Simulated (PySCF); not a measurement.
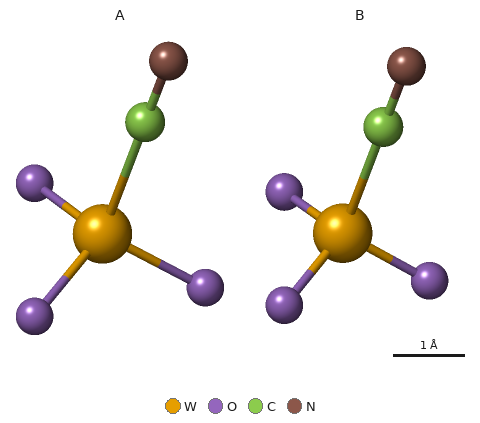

Two geometries of WCNO3 (charge −1), drawn at one scale. One is the start of a relaxation, the other its converged end. The picture is a ball-and-stick view, seen from a free direction.

These are results of RKS PBE, W def2-SVP with ECP60, O def2-SVP, C def2-SVP, N def2-SVP; non-relativistic Hamiltonian with scalar-relativistic core potentials; density fitting (PySCF 2.14.0), not measurements. Set-up: symmetry kept (C3v).

Which one is relaxed?

Answer. Structure A is the relaxed one. The largest moves after the best rigid fit, 0.26 Å, are those of O atoms. Largest moves by element: O 0.26 Å, N 0.10 Å, C 0.09 Å, W 0.01 Å. Among the contacts that change: O–W 1.510 → 1.761 Å, C–W 2.052 → 2.158 Å, C–N 1.170 → 1.178 Å. Over 7 geometry steps the energy falls by 7.802 eV. Largest force component: 15 eV/Å at the start, 0.0059 eV/Å at the end. The run took 63 s on 2 threads of Intel(R) Xeon(R) Processor @ 2.70GHz, with other jobs on the host, peak memory 0.65 GiB.

Limits of the set-up: the basis has no diffuse functions, which an anion needs.
